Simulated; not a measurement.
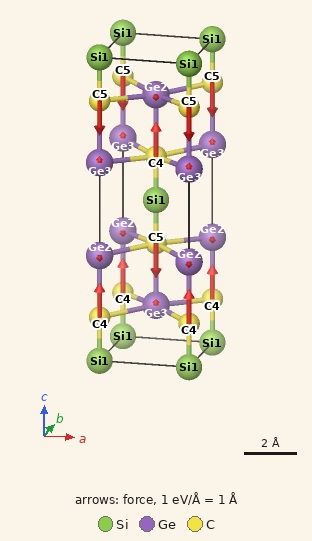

Starting geometry of crystalline SiGe₂C₂ (a generated structure, set up in I4/mmm) (coarse preliminary run) with the computed forces as red arrows. Style: ball-and-stick. Shown: the conventional cell (2 times the calculation's cell), slightly off an axis. Lengths and directions refer to the drawn axes.

The calculation used an electronic-structure code, DFT PBE, scalar-relativistic, plane waves, PAW.

Input file:
```yaml
crystal:
  lattice:
    - [-1.79061849, 1.79061849, 6.11292906]
    - [1.79061849, -1.79061849, 6.11292906]
    - [1.79061849, 1.79061849, -6.11292906]
  atoms:
    - { symbol: Si, position: [0.0, 0.0, 0.0] }
    - { symbol: Ge, position: [0.34681001, 0.34681001, 0.0] }
    - { symbol: Ge, position: [0.65318999, 0.65318999, 0.0] }
    - { symbol: C, position: [0.14331, 0.14331, 0.0] }
    - { symbol: C, position: [0.85669, 0.85669, 0.0] }
basis:
  ecutwfc: 420
kpoints:
  mp_grid: { grid: [6, 6, 6] }
hamiltonian:
  xc: pbe
scf:
  occupations: { method: gaussian, width: 0.1 }
  lower_state_search: "off"
output:
  forces: true
  stress: true
  eigenvalues: true
relax:
  adjacent_minimum: "off"
  f_tol: 0.04
  max_steps: 70
  cell: { stress_tol: 0.4 }
```

Launched with:
```bash
dft run input.yaml --threads 1 --pin off --max-ram 2560MiB --backend cpu --events-out ev --progress --plain --runs-dir out
```

**What follows when this structure is relaxed?**

It isn't relaxed: the largest force vector, on C atoms, is 1.41 eV/Å. The atoms end up moving mostly along the starting forces (cosine between the two patterns 0.86). The largest moves relative to the cell, 0.17 Å, are those of C4 and C5. C5 goes along −c. Largest moves by element: C 0.17 Å, Ge 0.15 Å. Si stays in place. The volume changes by −22.4 %, with a = b 3.581 → 3.102 Å (−13.4 %), c 12.226 → 12.648 Å (+3.5 %). Some distances before and after: Si1–Si1 3.581 → 3.102 Å, Ge2–C5 2.535 → 2.196 Å, Ge2–C4 2.488 → 2.251 Å, Si1–C4 1.752 → 1.985 Å. The space group stays I4/mmm (No. 139). Over 10 accepted moves (12 points after the start) the energy falls by 204 meV per atom. The largest force component goes from 1.4 to 0.013 eV/Å. Pressure: −7.29 GPa at the start and 0.06 GPa at the end. The line search rejected the trial step at point 6 of the run. At 1 point the geometry stayed and the basis and grid were re-selected for the new cell (energy shift of 1.2 meV per atom at most each time). Cost: 33 s on 1 thread of AMD EPYC 7R43 64-Core Processor (Zen 3), with other jobs on the host, peak memory 0.45 GiB.
